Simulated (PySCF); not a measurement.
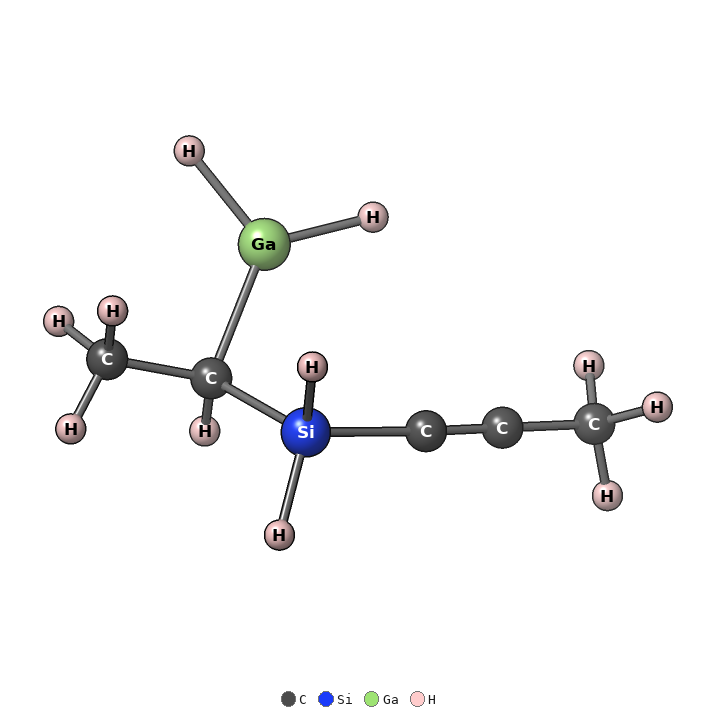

The geometry was computed by an optimisation with GFN2-xTB. No frequency run is at hand to confirm it as a minimum. Properties computed with ωB97X-D/def2-SVPD, gas phase (PySCF 2.14.0). Excitations: vertical, linear response.

Computed properties:

The species is C₅H₁₁GaSi (`CC#C[SiH2][C@@H](C)[GaH2]`).
- dipole moment: 1.26 D
- HOMO energy (Kohn–Sham orbital): −9.10 eV
- LUMO energy (Kohn–Sham orbital): 0.14 eV
- HOMO–LUMO gap: 9.24 eV
- mean static polarisability: 116.9 bohr³
- lowest vertical singlet excitation: 4.65 eV
- its oscillator strength: 0.004
- brightest of the 8 lowest singlets: 6.76 eV
- its oscillator strength: 0.09

The geometry is semi-empirical. Around Ga, Si such bond lengths and angles can be off by a tenth of an ångström or more and by several degrees, and values that hang on the shape move with them.

Run time: the TDDFT wB97X-D/def2-SVPD run behind this (18 atoms in its input) took 2.2 min (wall time) on one thread of Arm Neoverse N1, with a peak memory of 1.1 GiB. The host was shared with other jobs.
